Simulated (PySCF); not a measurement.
# Spin–spin coupling calculation of C2H10NPSi2

C2H10NPSi2, SMILES C=C[SiH2]N[SiH2]P, computed with wB97X/def2-SVPD indirect spin-spin coupling, non-relativistic, gas phase (PySCF 2.14.0).

Some settings of this run were made unusual or wrong on purpose. The geometry comes from this level: GFN2-xTB. Figures and captions count atoms from 1; the log counts them from 0 in places.

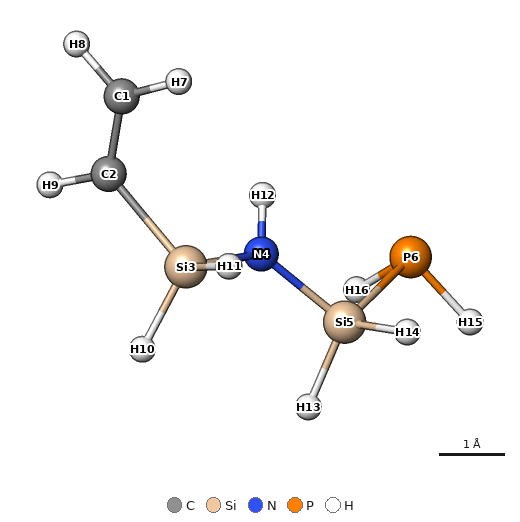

**Figure 1.** The input geometry (ball-and-stick view, seen at a tilt; atoms are numbered from 1 in the order of the input).

**Input**
```
{"job": {"kind": "j", "xc": "wB97X", "basis": "def2-SVPD", "grid": 0, "scf": {"max_cycle": 54}}, "charge": 0, "multiplicity": 1}
C     -2.873356     1.529038     0.199556
C     -2.345339     0.606044    -0.588521
Si    -1.225481    -0.787328     0.004776
N      0.376542    -0.119092     0.080126
Si     1.846136    -0.934672     0.463608
P      3.422470     0.654145     0.356016
H     -2.701216     1.529455     1.264024
H     -3.501689     2.325379    -0.171254
H     -2.561782     0.657113    -1.648870
H     -1.200611    -1.892593    -0.955687
H     -1.628960    -1.270684     1.330100
H      0.426639     0.887593     0.053643
H      2.024759    -2.036804    -0.488127
H      1.841266    -1.485415     1.826026
H      4.467347    -0.204370     0.635191
H      3.625677     0.551133    -1.007350
```

The first line tells a small driver script what to run in PySCF; the rest is the geometry in Å.

Launch command:
```bash
OMP_NUM_THREADS=1 python <driver script> task.json out
```

**What the program printed**
```
final grid: 14312 points
cycle   1  E = -1056.7199841518  dE =  3.893e-01  |g| = 4.215e-01  |ddm| = 5.121e+00
cycle   2  E = -1056.7435551652  dE = -2.357e-02  |g| = 3.501e-01  |ddm| = 1.037e+00
cycle   3  E = -1056.7704186943  dE = -2.686e-02  |g| = 5.581e-02  |ddm| = 4.090e-01
cycle   4  E = -1056.7713836127  dE = -9.649e-04  |g| = 1.680e-02  |ddm| = 1.548e-01
cycle   5  E = -1056.7714841635  dE = -1.006e-04  |g| = 3.393e-03  |ddm| = 4.612e-02
cycle   6  E = -1056.7714899473  dE = -5.784e-06  |g| = 9.480e-04  |ddm| = 1.329e-02
cycle   7  E = -1056.7714905782  dE = -6.309e-07  |g| = 2.855e-04  |ddm| = 5.042e-03
cycle   8  E = -1056.7714906274  dE = -4.919e-08  |g| = 1.244e-04  |ddm| = 1.543e-03
cycle   9  E = -1056.7714906338  dE = -6.367e-09  |g| = 4.210e-05  |ddm| = 4.782e-04
cycle  10  E = -1056.7714906345  dE = -6.667e-10  |g| = 8.797e-06  |ddm| = 1.422e-04
converged SCF energy = -1056.7714906345

Indirect spin-spin couplings (Hz)
  i      j    bonds     total        FC       PSO       DSO        SD
  0 C    1 C    1    157.799   166.903    -9.241     0.137         -
  0 C    2 Si   2      0.661     0.996    -0.214     0.022    -0.143
  0 C    3 N    3     -2.060    -2.039    -0.017     0.004    -0.008
  0 C    4 Si   4     -0.224    -0.244    -0.026     0.030     0.016
  0 C    6 H    1    182.136   181.553    -0.047     0.631         -
  0 C    7 H    1    187.451   186.969    -0.100     0.582         -
  0 C    8 H    2    -10.063    -8.059    -1.500    -0.504         -
  0 C    9 H    3      5.644     5.890     0.168    -0.414         -
  0 C   10 H    3      1.893     2.001    -0.065    -0.043         -
  1 C    2 Si   1    -88.508   -88.260     0.972    -0.103    -1.117
  1 C    3 N    2     -1.112    -1.184     0.060    -0.009     0.022
  1 C    4 Si   3     -5.099    -5.054    -0.033     0.037    -0.049
  1 C    5 P    4      0.532     0.570     0.018    -0.030    -0.026
  1 C    6 H    2     -3.809    -1.965    -1.357    -0.487         -
  1 C    7 H    2     -6.719    -4.897    -1.266    -0.556         -
  1 C    8 H    1    168.871   168.010     0.025     0.835         -
  1 C    9 H    2      5.817     6.086    -0.104    -0.165         -
  1 C   10 H    2      7.177     7.472    -0.104    -0.191         -
  1 C   11 H    3      2.852     2.662    -0.091     0.281         -
  1 C   13 H    4     -0.251    -0.122     0.061    -0.190         -
  2 Si   3 N    1     25.983    27.220    -1.640     0.049     0.354
  2 Si   4 Si   2     -0.117    -0.024     0.031    -0.013    -0.111
  2 Si   5 P    3     -8.206    -8.035    -0.044     0.058    -0.186
  2 Si   6 H    3     -8.277    -8.249    -0.023    -0.034     0.028
  2 Si   7 H    3    -13.563   -13.613    -0.238     0.283     0.005
  2 Si   8 H    2     -4.149    -4.297     0.056     0.133    -0.040
  2 Si   9 H    1   -163.101  -163.511     0.905    -0.319    -0.176
  2 Si  10 H    1   -166.596  -167.166     1.062    -0.324    -0.168
  2 Si  11 H    2      2.390     1.783     0.393     0.226    -0.012
  2 Si  12 H    3     -0.419    -0.493     0.033     0.017     0.023
  2 Si  13 H    3     -0.304    -0.389     0.024     0.046     0.015
  2 Si  14 H    4     -0.853    -0.948    -0.081     0.191    -0.015
  2 Si  15 H    4      0.390     0.366    -0.065     0.110    -0.020
  3 N    4 Si   1     26.230    27.700    -1.831     0.050     0.312
  3 N    5 P    2    -13.243   -13.408     0.241    -0.003    -0.073
  3 N    6 H    4      0.649     0.678    -0.007    -0.024     0.002
  3 N    7 H    4      0.633     0.641    -0.073     0.075    -0.011
  3 N    8 H    3     -0.269    -0.288    -0.038     0.048     0.009
  3 N    9 H    2     -6.013    -6.054    -0.007     0.048    -0.000
  3 N   10 H    2     -4.804    -4.861    -0.004     0.065    -0.004
  3 N   11 H    1    -87.542   -83.793    -2.951    -0.507    -0.291
  3 N   12 H    2     -7.065    -7.104    -0.012     0.052     0.000
  3 N   13 H    2     -3.578    -3.628    -0.027     0.082    -0.005
  3 N   14 H    3     -4.320    -4.469    -0.011     0.154     0.006
  3 N   15 H    3      0.391     0.396    -0.008    -0.002     0.005
  4 Si   5 P    1    -15.953   -13.014     5.315    -0.074    -8.179
  4 Si   7 H    5     -0.178    -0.181    -0.112     0.144    -0.030
  4 Si   9 H    3     -0.441    -0.504     0.023     0.011     0.028
  4 Si  10 H    3     -0.032    -0.085    -0.003     0.037     0.018
  4 Si  11 H    2      2.083     1.468     0.416     0.227    -0.028
  4 Si  12 H    1   -171.017  -171.443     0.957    -0.335    -0.196
  4 Si  13 H    1   -165.679  -166.086     0.912    -0.334    -0.170
  4 Si  14 H    2      4.935     4.848     0.167     0.001    -0.082
  4 Si  15 H    2      5.652     5.489     0.214     0.011    -0.062
  5 P   10 H    4     -0.217    -0.096     0.110    -0.270     0.039
  5 P   11 H    3      4.308     4.190     0.028     0.336    -0.246
  5 P   12 H    2     -1.258    -0.266    -0.471    -0.398    -0.123
  5 P   13 H    2     22.029    22.487    -0.183    -0.279     0.004
  5 P   14 H    1    168.329   162.031     6.577     0.402    -0.681
  5 P   15 H    1    163.447   157.498     6.278     0.415    -0.745
  6 H    7 H    2     -2.025    -1.326     2.686    -3.384         -
  6 H    8 H    3     13.557    14.940     1.852    -3.236         -
  6 H    9 H    4     -0.787     0.176     0.608    -1.571         -
  6 H   10 H    4      0.294    -0.159    -0.495     0.948         -
  6 H   11 H    5      0.401     0.011    -0.424     0.814         -
  6 H   12 H    6     -0.363     0.016     0.320    -0.698         -
  6 H   14 H    7     -0.345    -0.017     0.192    -0.520         -
  6 H   15 H    7     -0.188    -0.000     0.188    -0.375         -
  7 H    8 H    3     10.438    10.787     0.272    -0.621         -
  7 H    9 H    4      0.513     1.115     0.755    -1.357         -
  7 H   10 H    4     -0.877    -0.467     0.787    -1.198         -
  7 H   12 H    6     -0.291     0.024     0.427    -0.743         -
  7 H   13 H    6     -0.275    -0.014     0.402    -0.663         -
  7 H   14 H    7     -0.344    -0.017     0.307    -0.634         -
  8 H    9 H    3      0.896     0.830     0.046     0.021         -
  8 H   10 H    3      2.612     3.771     0.925    -2.084         -
  8 H   12 H    5     -0.201    -0.001     0.237    -0.436         -
  8 H   13 H    5     -0.419     0.057     0.473    -0.949         -
  8 H   14 H    6     -0.383     0.006     0.303    -0.692         -
  9 H   10 H    2     11.203    12.675     0.441    -1.914         -
  9 H   11 H    3      2.255     3.403     1.270    -2.418         -
  9 H   12 H    4      0.846     0.190    -0.338     0.993         -
  9 H   13 H    4     -0.162     0.171     0.216    -0.549         -
  9 H   14 H    5     -0.406     0.023     0.278    -0.706         -
 10 H   11 H    3     -1.098    -0.292     0.927    -1.734         -
 10 H   13 H    4      0.558     0.094    -0.227     0.691         -
 10 H   14 H    5     -0.362     0.088     0.281    -0.731         -
 10 H   15 H    5     -0.359     0.152     0.363    -0.874         -
 11 H   12 H    3      2.047     3.191     1.264    -2.407         -
 11 H   13 H    3     -0.769     0.098     0.959    -1.827         -
 11 H   14 H    4     -0.955     0.134     0.479    -1.568         -
 12 H   13 H    2     11.528    12.788     0.463    -1.723         -
 12 H   14 H    3      0.458     0.485     0.060    -0.087         -
 12 H   15 H    3      4.193     3.880    -0.105     0.418         -
 13 H   14 H    3      0.460     0.365     0.031     0.064         -
 13 H   15 H    3      4.762     6.253     0.589    -2.080         -
 14 H   15 H    2     -9.874    -9.913     0.914    -0.875         -
```

**What the run reported**

| quantity | value |
| --- | --- |
| outcome | converged |
| total energy | −1056.771491 hartree |
| HOMO | −9.73 eV |
| LUMO | 1.40 eV |
| dipole moment | 0.84 D |
| hardware | 1 CPU thread, shared host |
| wall time | 99 s |
| peak memory | 1.1 GiB |

**Diagnosis**

Some settings of this run were drawn to be unusual or wrong; see grid = 0. It converged; results that depend on the unusual settings are not reference values.

Hardware: one thread of Arm Neoverse V1. The machine was shared with other jobs.
